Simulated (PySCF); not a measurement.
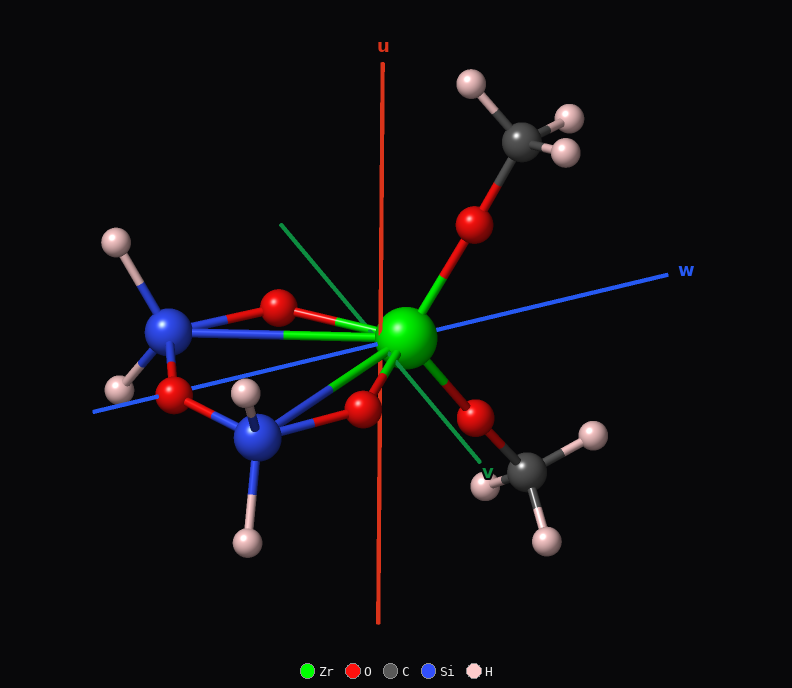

The lines u, v and w are the principal axes of the static dipole polarisability. The species is neutral and a spin singlet. The computed structure is the end point of a PBE0-D3(BJ)/def2-SVP optimisation. No frequency run is at hand to confirm it as a minimum. Method: ωB97X-D/def2-SVPD, core potentials on Zr (PySCF 2.14.0).

> Along which axis is the molecule most polarisable, and along which least?

Most along w, least along v.

> Give the three principal values.

u 130.1, v 113.6, w 141.3 bohr³; mean 128.4, anisotropy 24.1 bohr³.

Run time: a run of the TDDFT wB97X-D/def2-SVPD calculation behind this needed 4.6 min of wall time on one thread of Arm Neoverse V1. Shared host.
